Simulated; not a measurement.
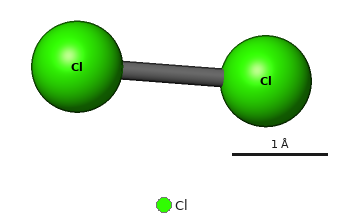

Fig. 1: The structure as given in the input (ball-and-stick view, seen at a tilt).

Run report: Cl2, geometry relaxation

The run: geometry relaxation of Cl2. Method and program: RKS PBE0-D4/def2-SVPD.

Input file
```yaml
crystal:
  periodic: [false, false, false]
  atoms:
    - { symbol: Cl, position_ang: [0.0, 0.0, 0.0] }
    - { symbol: Cl, position_ang: [2.04, 0.0, 0.0] }
basis:
  gaussian: { orbitals: def2-SVPD }
hamiltonian:
  xc: pbe0
  dispersion: d4
output:
  forces: true
relax:
  f_tol: 0.003
  max_steps: 120
```

Machine: 1 thread of Arm Neoverse V2, 24 GiB of memory available, shared host.

Launched with:
```bash
dft run input.yaml --threads 1 --pin off --max-ram 2560MiB --backend cpu --events-out ev --progress --plain --runs-dir out
```

What the program printed
```
The last accepted step is kept in [file] (removed where the run ends without a failure and the disk answers)
Engine: dft, aarch64-unknown-linux-gnu
Functional definition: PBE0
  parameter a = 0.25
  parameter kappa = 0.804
  parameter beta = 0.06672455060314922
  exchange = (1 - a)*pbe_x(kappa = kappa, mu = beta*pi^2/3) + a*exact_x
  correlation = pbe_c(beta = beta)
529 factors; integrals over basis functions are off by at most 1.3e-4 eV
mean field evaluation 1: about -25028.2330 eV, gradient 6.3e0 eV
mean field evaluation 2: about -25028.2933 eV, gradient 3.9e0 eV
mean field evaluation 4: about -25028.3325 eV, gradient 1.4e-1 eV
mean field evaluation 8: about -25028.3463 eV, gradient 7.3e-4 eV
mean field -25028.34625836 eV, -919.7747601724 hartree, gradient 2.7e-5 eV, S^2 0.000000; 0 other end points of the search recorded, 0 dependent functions left out
the calculation of the forces begins
reference -25028.34629120 eV, -919.7747613790 hartree; 17, 17 occupied and 37, 37 virtual orbitals, 529 factors
relax step   1: F+E_penalty+E_count = -25028.37120685 eV  Δ(F+E_penalty+E_count) = +0.000e0 eV  max|allowed force component| = 1.910e-1 eV/Å  Δτ_max = 0.0000 Å  (22 SCF iters, accepted)
these checks for a lower state are left out or cut short: starts, cluster_reference, orbital_swaps, neighbouring_geometries, increment
529 factors; integrals over basis functions are off by at most 1.4e-4 eV
mean field evaluation 16: about -25028.3473 eV, gradient 2.1e-4 eV
mean field -25028.34731099 eV, -919.7747988559 hartree, gradient 6.6e-6 eV, S^2 0.000000; 0 other end points of the search recorded, 0 dependent functions left out
the calculation of the forces begins
reference -25028.34734378 eV, -919.7748000609 hartree; 17, 17 occupied and 37, 37 virtual orbitals, 529 factors
relax step   2: F+E_penalty+E_count = -25028.37226848 eV  Δ(F+E_penalty+E_count) = -1.062e-3 eV  max|allowed force component| = 4.098e-3 eV/Å  Δτ_max = 0.0054 Å  (27 SCF iters, accepted)
these checks for a lower state are left out or cut short: starts, cluster_reference, orbital_swaps, neighbouring_geometries, increment
529 factors; integrals over basis functions are off by at most 1.4e-4 eV
mean field -25028.34731127 eV, -919.7747988662 hartree, gradient 2.2e-5 eV, S^2 0.000000; 0 other end points of the search recorded, 0 dependent functions left out
the calculation of the forces begins
reference -25028.34734406 eV, -919.7748000712 hartree; 17, 17 occupied and 37, 37 virtual orbitals, 529 factors
relax step   3: F+E_penalty+E_count = -25028.37226895 eV  Δ(F+E_penalty+E_count) = -4.727e-7 eV  max|allowed force component| = 5.338e-5 eV/Å  Δτ_max = 0.0001 Å  (17 SCF iters, accepted)
529 factors; integrals over basis functions are off by at most 1.4e-4 eV
mean field evaluation 32: about -25028.3473 eV, gradient 1.4e-2 eV
```

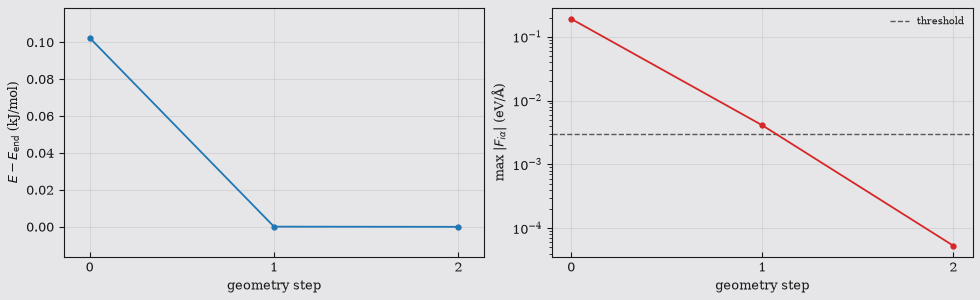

Fig. 2: Progress of the relaxation, step by step (the first geometry is step 0 here and step 1 in the log). The largest moves after the best rigid fit, 0.006 Å, are those of Cl1 and Cl2. Among the contacts that change: Cl1–Cl2 2.040 → 2.029 Å. After 2 geometry steps the energy has fallen by 0.10 kJ/mol. The largest force component goes from 0.19 to under 0.0001 eV/Å. (Atoms are counted from 1 in the order of the input.)

```
mean field -25028.34731127 eV, -919.7747988662 hartree, gradient 2.2e-5 eV, S^2 0.000000; 1 other end points of the search recorded, 0 dependent functions left out
the calculation of the forces begins
reference -25028.34734406 eV, -919.7748000712 hartree; 17, 17 occupied and 37, 37 virtual orbitals, 529 factors
Total energy: -25028.37230174 eV, -919.7757172490 hartree
Atom 0 at     0.005515    -0.000000     0.000000 Å, force    -0.000053    -0.000000    -0.000000 eV/Å
Atom 1 at     2.034485     0.000000    -0.000000 Å, force     0.000053     0.000000     0.000000 eV/Å
Dipole moment:     0.000000     0.000000    -0.000000 e Å
```

Trajectory as extended XYZ (Å, eV, eV/Å), 3 frames, from step=1 to step=3
```
2
Properties=species:S:1:pos:R:3:forces:R:3 step=1 energy=-25028.37121
Cl    0.0000    0.0000    0.0000    0.1910   0.0000   0.0000
Cl    2.0400    0.0000    0.0000   -0.1910   0.0000   0.0000
2
Properties=species:S:1:pos:R:3:forces:R:3 step=2 energy=-25028.37227
Cl    0.0054    0.0000    0.0000    0.0041   0.0000   0.0000
Cl    2.0346    0.0000    0.0000   -0.0041   0.0000   0.0000
2
Properties=species:S:1:pos:R:3:forces:R:3 step=3 energy=-25028.37227
Cl    0.0055    0.0000    0.0000   -0.0001   0.0000   0.0000
Cl    2.0345    0.0000    0.0000    0.0001   0.0000   0.0000
```

Summary

- outcome: converged
- total energy: −25028.3723 eV
- mean-field energy: −25028.3473 eV
- largest force (length of the vector) at the end: under 0.001 eV/Å
- wall time: 2.6 s
- peak memory: 0.094 GiB
